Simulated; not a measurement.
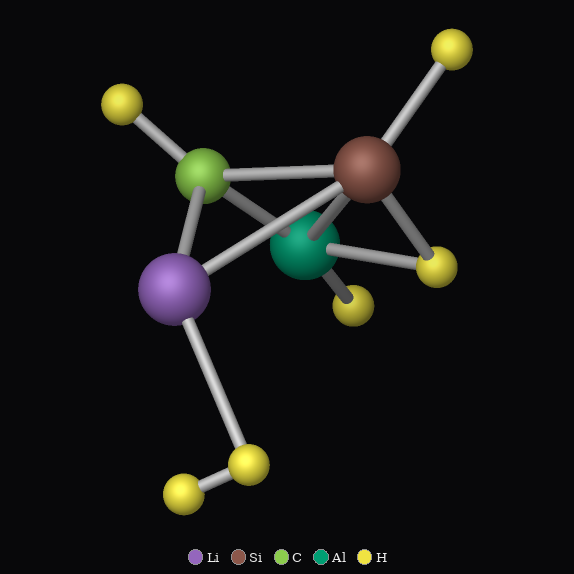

The geometry was computed by an optimisation with PBE0-D4/def2-TZVP. No frequency run is at hand to confirm it as a minimum. Properties computed with RKS PBE0-D4/def2-TZVP.

What does the calculation give?

The species is CH6AlLiSi.
- dipole moment: 4.08 D
- dispersion correction: −17.1 kJ/mol

Time and hardware: the PBE0-D4/def2-TZVP run behind this (10 atoms in its input) needed 48 s on 2 threads of Arm Neoverse V2. The host was shared, so the time is rough. The program was a development build.
